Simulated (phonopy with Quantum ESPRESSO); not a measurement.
# Vibrational modes of PtSe₂

A single layer of PtSe₂ with a hexagonal cell, 3.0 Å from its lowest to its highest nuclei, a = 3.526 Å in the plane. Drawn are three of the zone-centre modes. The arrows give direction and relative size of each atom's displacement. Modes computed with LDA in Quantum ESPRESSO and phonopy from the forces in 1 × 1 × 1 supercells with displaced atoms (15 × 15 × 1 k-points for the unit cell).

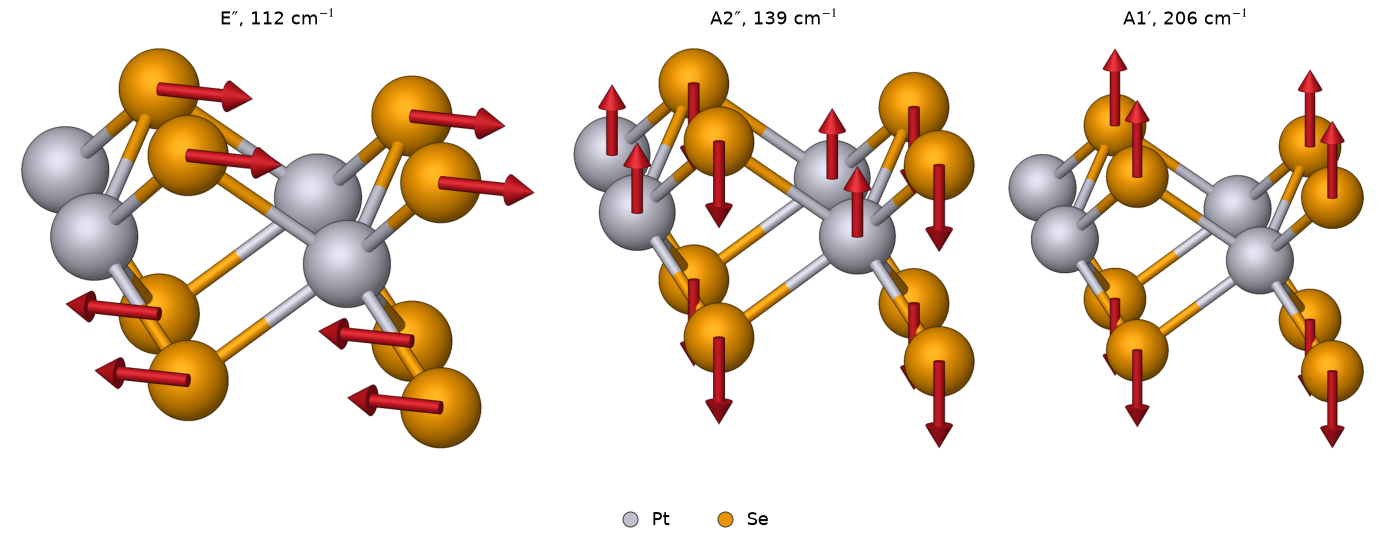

The E″ mode at 112 cm⁻¹ is twofold, so the motion can also point elsewhere; in it only Se atoms move. The A2″ mode at 139 cm⁻¹: Se has 55 % of the kinetic energy. The A1′ mode at 206 cm⁻¹: only Se atoms move.

Run time: 3.6 min on 4 threads of Arm Neoverse V2, shared host (Quantum ESPRESSO, forces on displaced supercells, LDA, PtSe2, 3 atoms, k-mesh 15×15×1, supercell 1×1×1).

[This study's Quantum ESPRESSO runs used version 7.5.]
